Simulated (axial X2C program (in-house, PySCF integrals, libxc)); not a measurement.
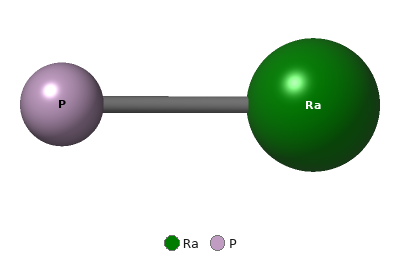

Figure 1. The molecule at the reference distance of 3.016 Å.

**RaP⁺: relativistic diatomic calculation**

- system: RaP⁺, single determinant with Ω = 0 (not the lowest found). The distance is the PBE0 minimum at charge 1.
- method: expectation values, HF and Kohn-Sham, two-component X2C with atomic mean-field Coulomb and Gaunt terms, Ra dyall-cv3z, P dyall-v3z (cores contracted) (axial X2C program (in-house, PySCF integrals, libxc))

The program's output:
```
two-component X2C + atomic mean field  PBE0
basis functions 225  fitting functions 1230  grid points 5087
iter        total energy     max residual
   1     -25341.086427443     4.06e-05
   2     -25341.086427443     1.01e-06
converged
one-electron -34899.85936629  Coulomb 9824.14365073  exact exchange -115.90825248  xc functional -354.99661410  nuclear repulsion 231.60275809  atomic mean-field constant -26.06860339
```

Expectation values by level of theory:

```
                                             quantity   PBE0     HF    LDA  TPSSh    PBE
effective field for an electron dipole moment (GV/cm)      –      –      –      –      –
           field gradient at the first nucleus (a.u.)  −2.56  −2.48  −3.08  −2.65  −2.79
          field gradient at the second nucleus (a.u.)  −2.10  −2.31  −2.07  −2.17  −2.04
                           A∥/gI, first nucleus (MHz)      –      –      –      –      –
                          A∥/gI, second nucleus (MHz)      –      –      –      –      –
```

Each column comes from one determinant, in a basis with contracted cores. A dash marks a value that vanishes by symmetry, wasn't computed or didn't converge. The spread over the levels shows only part of the uncertainty.

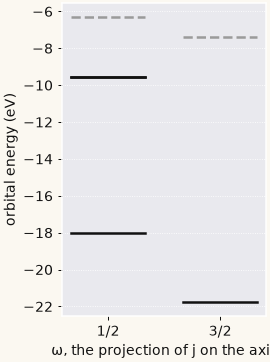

Figure 2. Orbital energies (PBE0) near the frontier at 3.02 Å, filled (solid) and empty (dashed); the Kramers partners at −ω are degenerate and not drawn. The highest filled spinor (1/2; 76 % P p, 10 % Ra d) lies at −9.54 eV, the lowest empty one (3/2; 77 % P p, 17 % Ra d) at −7.41 eV.

Input:
```
{"zs": [88, 15], "q": 1, "bas": ["dyall-cv3z", "dyall-v3z"], "r0": 2.75, "levels": ["PBE0", "HF", "LDA", "TPSSh", "PBE"], "nst": 3}
```

The line is the task of a batch: nuclear charges, charge, bases, the levels to run, a first guess of the distance and further settings. This report covers the levels named above. The log is that of the reference distance, started from orbitals converged before.

Launched within a batch (the task file carries these settings):
```bash
python <driver script> task.json out
```

Key numbers:

| quantity | value |
| --- | --- |
| outcome | converged |
| hardware | 1 thread of AMD EPYC (Zen 2), 12 GiB of memory available, shared host |
| wall time | 3.3 s |
| peak memory | 0.46 GiB |
